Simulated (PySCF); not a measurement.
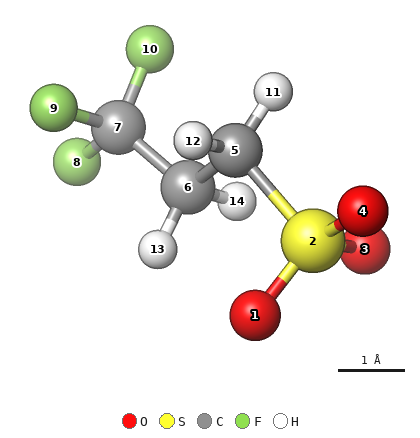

Fig. 1: The input geometry (ball-and-stick view, seen at an oblique angle; atoms are numbered from 1 in the order of the input).

# Excited-state calculation of C3H4F3O3S (charge −1)

The run: excited-state calculation of C3H4F3O3S, charge −1, SMILES O=S(=O)([O-])CCC(F)(F)F. Method and program: TDDFT B97-D/6-31G*, vertical, gas phase, core orbitals frozen in the response (PySCF 2.14.0).

The geometry comes from this level: GFN2-xTB. It belongs to a series of runs on one base structure; here: B97-D/6-31G*; 1 states.

### Input
```
{"job": {"kind": "uv", "xc": "B97-D", "basis": "6-31G*", "nstates": 1, "ntriplets": 2, "tda": false}, "charge": -1, "multiplicity": 1}
O     -1.934088    -0.523841     1.592110
S     -2.070055     0.098540     0.279335
O     -2.008996     1.556365     0.305134
O     -3.148787    -0.444398    -0.534190
C     -0.499740    -0.379241    -0.583554
C      0.535572     0.224346     0.328266
C      1.956826     0.000765    -0.115633
F      2.868137     0.557505     0.717208
F      2.301152    -1.300265    -0.193163
F      2.230873     0.516174    -1.330692
H     -0.510751     0.060528    -1.574783
H     -0.455737    -1.461782    -0.629924
H      0.395364    -0.202607     1.324198
H      0.339551     1.297438     0.393522
```

The first line tells a small driver script what to run in PySCF; the rest is the geometry in Å.

Launched with:
```bash
OMP_NUM_THREADS=1 python <driver script> task.json out
```

### What the program printed
```
coarse grid: 13880 points
cycle   1  E = -1039.2381636319  dE =  2.233e+00  |g| = 1.724e+00  |ddm| = 4.133e+00
cycle   2  E = -1035.9704465401  dE =  3.268e+00  |g| = 4.106e+00  |ddm| = 6.464e+00
cycle   3  E = -1039.6748199351  dE = -3.704e+00  |g| = 6.686e-01  |ddm| = 5.788e+00
cycle   4  E = -1039.7715023388  dE = -9.668e-02  |g| = 2.239e-01  |ddm| = 1.079e+00
cycle   5  E = -1039.7785115299  dE = -7.009e-03  |g| = 1.373e-01  |ddm| = 3.127e-01
cycle   6  E = -1039.7822102516  dE = -3.699e-03  |g| = 4.091e-02  |ddm| = 1.553e-01
cycle   7  E = -1039.7825003574  dE = -2.901e-04  |g| = 1.603e-02  |ddm| = 5.235e-02
cycle   8  E = -1039.7825537498  dE = -5.339e-05  |g| = 3.725e-03  |ddm| = 1.793e-02
cycle   9  E = -1039.7825566228  dE = -2.873e-06  |g| = 9.996e-04  |ddm| = 4.703e-03
final grid: 135296 points
cycle  10  E = -1039.7420334548  dE = -3.611e-05  |g| = 1.802e-02  |ddm| = 3.898e-02
cycle  11  E = -1039.7419299536  dE =  1.035e-04  |g| = 3.066e-02  |ddm| = 3.200e-02
cycle  12  E = -1039.7420853195  dE = -1.554e-04  |g| = 1.371e-03  |ddm| = 2.040e-02
cycle  13  E = -1039.7420857348  dE = -4.153e-07  |g| = 1.842e-04  |ddm| = 1.490e-03
cycle  14  E = -1039.7420857416  dE = -6.750e-09  |g| = 1.040e-04  |ddm| = 3.141e-04
cycle  15  E = -1039.7420857434  dE = -1.826e-09  |g| = 3.665e-05  |ddm| = 1.257e-04
cycle  16  E = -1039.7420857437  dE = -2.701e-10  |g| = 8.759e-06  |ddm| = 4.473e-05
```

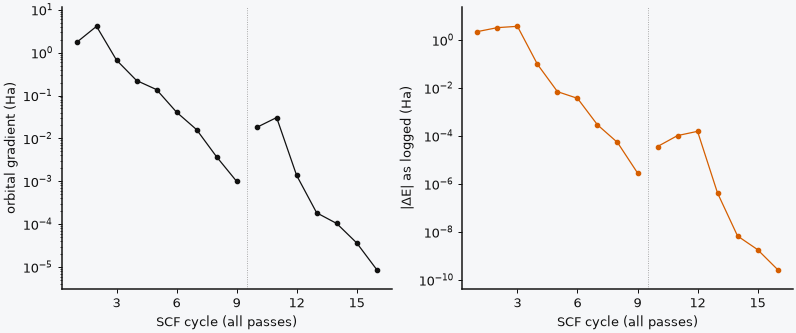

Fig. 2: Convergence of the self-consistent field: orbital gradient and size of the energy change against the SCF cycle. The dotted line marks the change from a coarse to the final integration grid. The first 9 cycles use a coarse grid, the final grid takes over at cycle 10, and the field converges after 16 cycles in all.

```
converged SCF energy = -1039.7420857437

Static polarisability (au): isotropic 58.514, principal 52.281 53.481 69.778

Singlet excitations
state   eV       nm        f      main configurations
  1   6.3077    196.6   0.00022   H->L 1.00

Triplet excitations (Tamm-Dancoff, eV): 6.2310 6.6440
```

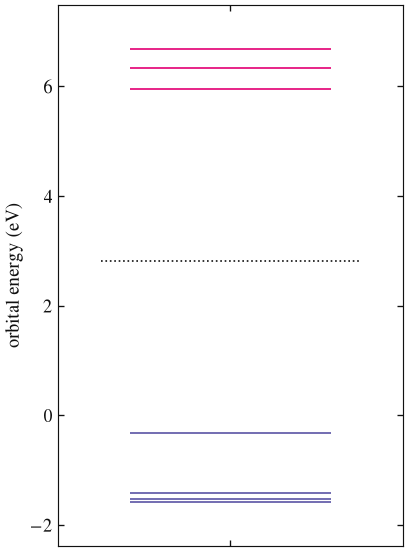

Fig. 3: Orbital energies near the frontier; the dotted line parts filled from empty levels, and levels within 0.02 eV of each other stand side by side. Highest filled −0.32 eV, lowest empty 5.96 eV, 6.28 eV apart.

### Results in brief

- outcome: converged
- total energy: −1039.742086 hartree
- HOMO: −0.32 eV
- LUMO: 5.96 eV
- mean polarisability: 58.51 a.u.
- lowest singlet excitation: 6.31 eV
- hardware: 1 CPU thread, shared host
- wall time: 30 s
- peak memory: 0.6 GiB

Settings chosen away from the usual ones: B97-D/6-31G*; 1 states. The basis has no diffuse functions, and an anion's excited states can lie above the energy that detaches an electron; such roots aren't bound states.

Hardware: one thread of Arm Neoverse V1. The machine was shared with other jobs.
